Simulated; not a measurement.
# Electrostatic potential of Mo(211)

A slab of Mo(211) between vacuum on both sides (PBE with spin–orbit coupling, 14 × 8 k-points in the plane). The curve is the electrostatic potential energy of an electron, averaged over planes parallel to the surface; zero is the Fermi level.

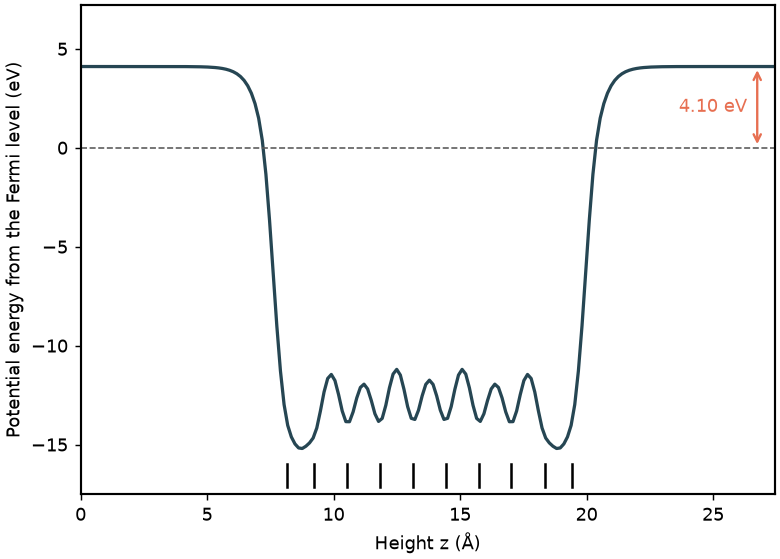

Away from the slab the potential is flat, and its height above the Fermi level is the work function: 4.10 eV on both faces. The ticks at the foot mark the ten atomic layers, 11.3 Å from the first to the last. Near the atoms the curve depends on how their cores are smoothed; only its flat parts count here.

Unless a measurement is named, the values are calculated.

Run time: 15 min on 2 threads of Arm Neoverse V1, shared host (SCF, PBE, spin-orbit, Mo, 10 atoms, k-mesh 14×8×1, cutoff 420 eV).
